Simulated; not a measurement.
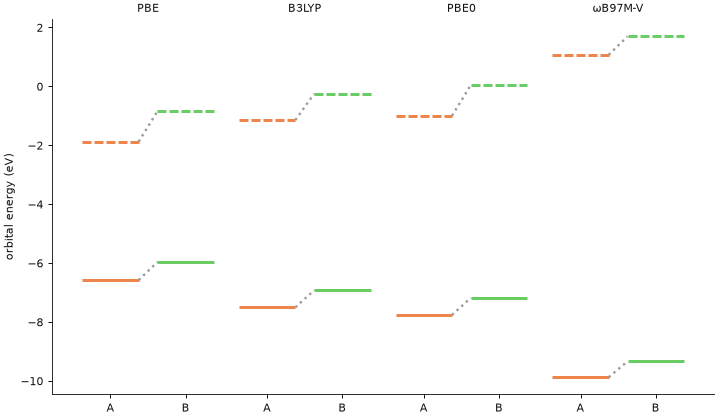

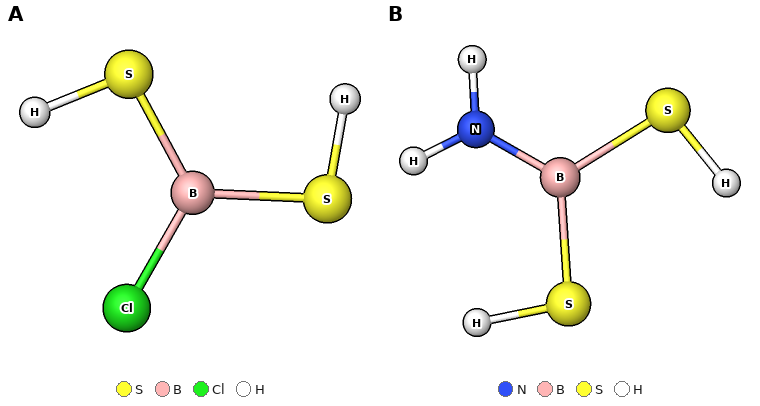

One change: A, BH₂S₂Cl (SMILES SB(S)Cl), becomes B, BNH₄S₂ (SMILES NB(S)S). Cl on B is replaced by NH₂. HOMO (solid) and LUMO (dashed) computed in def2-TZVPP at PBE0-D4/def2-TZVP geometries, both minima by their frequencies, gas phase. Empty levels above zero depend strongly on the basis.

> What does the change do to HOMO and LUMO?

PBE: the HOMO rises by 0.61 eV, the LUMO rises by 1.03 eV, and the separation goes from 4.70 to 5.12 eV. B3LYP: the HOMO rises by 0.58 eV, the LUMO rises by 0.89 eV, and the separation goes from 6.36 to 6.67 eV. PBE0: the HOMO rises by 0.58 eV, the LUMO rises by 1.04 eV, and the separation goes from 6.76 to 7.22 eV. ωB97M-V: the HOMO rises by 0.54 eV, the LUMO rises by 0.63 eV, and the separation goes from 10.95 to 11.04 eV.

> Do the functionals agree on the effect?

They agree on the direction for both levels; the HOMO shift lies between 0.54 and 0.61 eV and the LUMO shift between 0.63 and 1.04 eV, while the separations themselves differ by up to 6.2 eV between functionals.
